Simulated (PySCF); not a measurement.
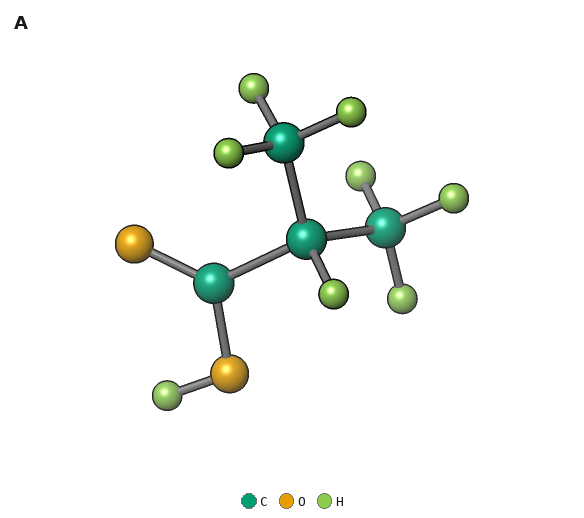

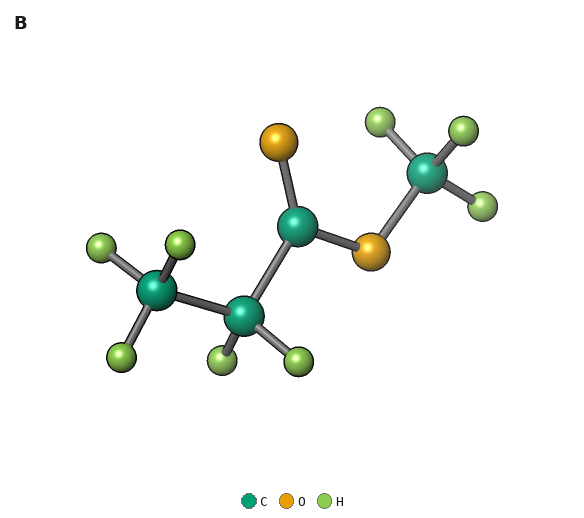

2 stationary structures of one formula. Geometries: PBE0-D3(BJ)/def2-SVP. Electronic energies: PBE0/pcSseg-1 (PySCF 2.14.0), without zero-point energy. No frequency run is at hand to confirm each as a minimum. Each is one conformer, not always the lowest.

### Which is lowest in energy, and by how much?

A is lowest; B lies 9.3 kcal/mol above it. A is `CC(C)C(=O)O`, B is `CCC(=O)OC`.

Cost: of two timed runs behind this (PBE0/pcSseg-1 NMR shielding), the shorter needed 9.4 s of wall time and the longer 12 s, on one thread of Arm Neoverse V2 or Intel Xeon Platinum 8488C. Shared hosts.
